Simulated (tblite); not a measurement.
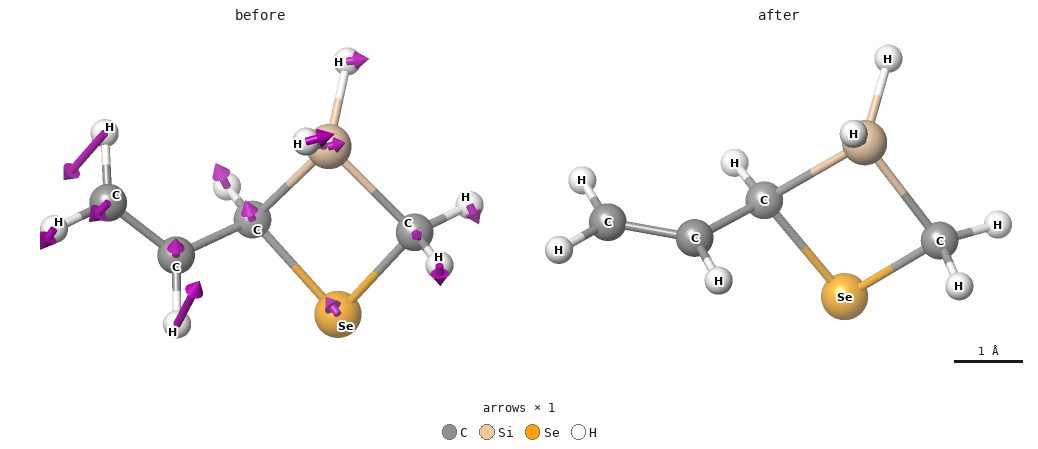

The structure of C4H8SeSi before (left) and after (right) a relaxation, at one scale. The purple arrows give the displacements, at their true length.

The picture is a ball-and-stick view, seen face on.

Theory: GFN2-xTB geometry optimisation, gas phase in tblite. 

### Summarise the run.

The atom that moves furthest after the best rigid fit is an H atom (1.19 Å). By element the largest moves are H 1.19 Å, C 0.49 Å, Se 0.36 Å, Si 0.27 Å. Among the contacts that change: C–Si 1.842 → 1.929 Å, C–Se 1.951 → 2.026 Å, C–C 1.513 → 1.473 Å, C–H 1.117 → 1.091 Å. Among the angles between lasting bonds that change: Si–C–Se 97.9° → 91.7°, Si–C–H 111.5° → 117.0°, C–Se–C 79.3° → 84.7°. Among other motions, torsion angles change about C–C by about 50°. The energy falls by 0.424 eV in 77 geometry steps. The run took 0.42 s on 1 thread of Arm Neoverse V2, on a shared host.
